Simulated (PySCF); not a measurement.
Consider C₅H₈OS (SMILES CO[C@H]1CC=CS1).

```json
{"atom": "C", "x (Å)": "-2.4133", "y (Å)": "-0.4518", "z (Å)": "-0.1516"}
{"atom": "O", "x (Å)": "-1.0803", "y (Å)": "-0.5667", "z (Å)": "-0.5889"}
{"atom": "C", "x (Å)": "-0.1310", "y (Å)": "-0.3745", "z (Å)": "0.4012"}
{"atom": "C", "x (Å)": "1.2542", "y (Å)": "-0.6988", "z (Å)": "-0.1678"}
{"atom": "C", "x (Å)": "2.0004", "y (Å)": "0.5822", "z (Å)": "-0.3705"}
{"atom": "C", "x (Å)": "1.4411", "y (Å)": "1.6672", "z (Å)": "0.1406"}
{"atom": "S", "x (Å)": "-0.0797", "y (Å)": "1.4047", "z (Å)": "0.9585"}
{"atom": "H", "x (Å)": "-3.0394", "y (Å)": "-0.6247", "z (Å)": "-1.0236"}
{"atom": "H", "x (Å)": "-2.6067", "y (Å)": "0.5488", "z (Å)": "0.2507"}
{"atom": "H", "x (Å)": "-2.6374", "y (Å)": "-1.1957", "z (Å)": "0.6225"}
{"atom": "H", "x (Å)": "-0.3788", "y (Å)": "-0.9586", "z (Å)": "1.2987"}
{"atom": "H", "x (Å)": "1.8050", "y (Å)": "-1.3572", "z (Å)": "0.5088"}
{"atom": "H", "x (Å)": "1.1122", "y (Å)": "-1.2218", "z (Å)": "-1.1160"}
{"atom": "H", "x (Å)": "2.9362", "y (Å)": "0.5813", "z (Å)": "-0.9018"}
{"atom": "H", "x (Å)": "1.8130", "y (Å)": "2.6736", "z (Å)": "0.1173"}
```

Geometry: GFN2-xTB.

These are results of PySCF 2.14.0, PBE0/pcSseg-1, SCF density, gas phase, non-relativistic, not measurements.

What will maps of the electron density and electron localisation function show?

Answer. C–C (1.32 Å): the density is about 2.3 e/Å³ at the midpoint; the ELF peaks at about 0.90 between the atoms; a short, multiple covalent bond.
C–S (1.75 Å): the density is about 1.4 e/Å³ at the midpoint; the ELF peaks at about 0.90 between the atoms, as expected for localised, covalent bonding.
C–H (1.07 Å): ρ at the midpoint is about 2.1 e/Å³; the ELF climbs to about 1 towards the hydrogen, as it does in any bond to H: an ordinary covalent bond to hydrogen.
C–C (1.50 Å): ρ at the midpoint is about 1.7 e/Å³; the ELF peaks at about 0.95 between the atoms (a shared electron pair).

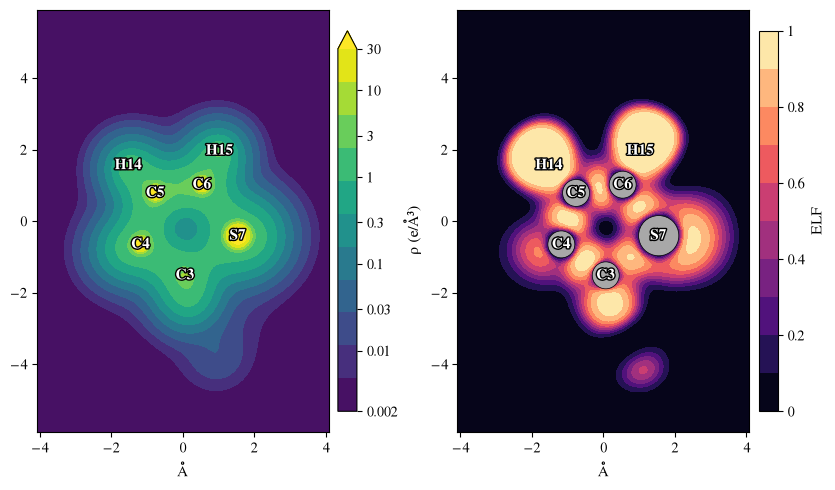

Computed electron density and electron localisation function on the plane of atoms C5, C6 and S7, in this order. Grey discs cover the atomic cores in the ELF map. 

The PBE0/pcSseg-1 NMR shielding run behind this (15 atoms in its input) took 24 s on one thread of Arm Neoverse V2, with a peak memory of 0.74 GiB. The host was shared with other jobs.
